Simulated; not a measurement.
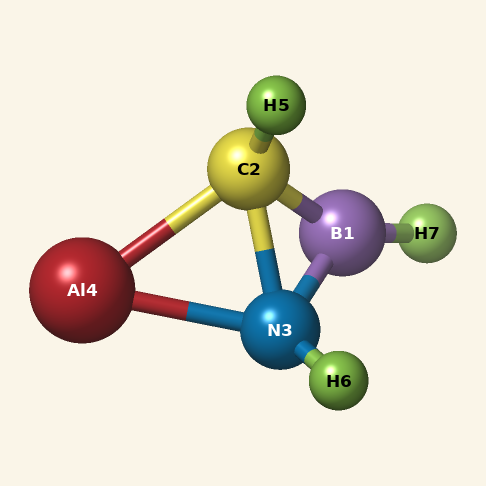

Numbered structure. The geometry was computed by an optimisation with PBE-D4/def2-SVP. No frequency run is at hand to confirm it as a minimum.

What are the angles B1–C2–Al4, B1–C2–H5, B1–N3–C2, B1–N3–Al4, C2–B1–N3, C2–B1–H7, C2–N3–H6, C2–Al4–N3, N3–B1–H7, N3–C2–H5, Al4–C2–H5, Al4–N3–H6?

```json
{"angle": "B1–C2–Al4", "degrees": "103.9"}
{"angle": "B1–C2–H5", "degrees": "125.5"}
{"angle": "B1–N3–C2", "degrees": "56.2"}
{"angle": "B1–N3–Al4", "degrees": "106.2"}
{"angle": "C2–B1–N3", "degrees": "68.1"}
{"angle": "C2–B1–H7", "degrees": "154.4"}
{"angle": "C2–N3–H6", "degrees": "125.8"}
{"angle": "C2–Al4–N3", "degrees": "47.3"}
{"angle": "N3–B1–H7", "degrees": "137.1"}
{"angle": "N3–C2–H5", "degrees": "122.4"}
{"angle": "Al4–C2–H5", "degrees": "124.7"}
{"angle": "Al4–N3–H6", "degrees": "131.8"}
```

The calculation behind this (7 atoms in its input) took 40 s on 2 threads of Arm Neoverse V2. The host was shared, so the time is rough. The program was a development build.
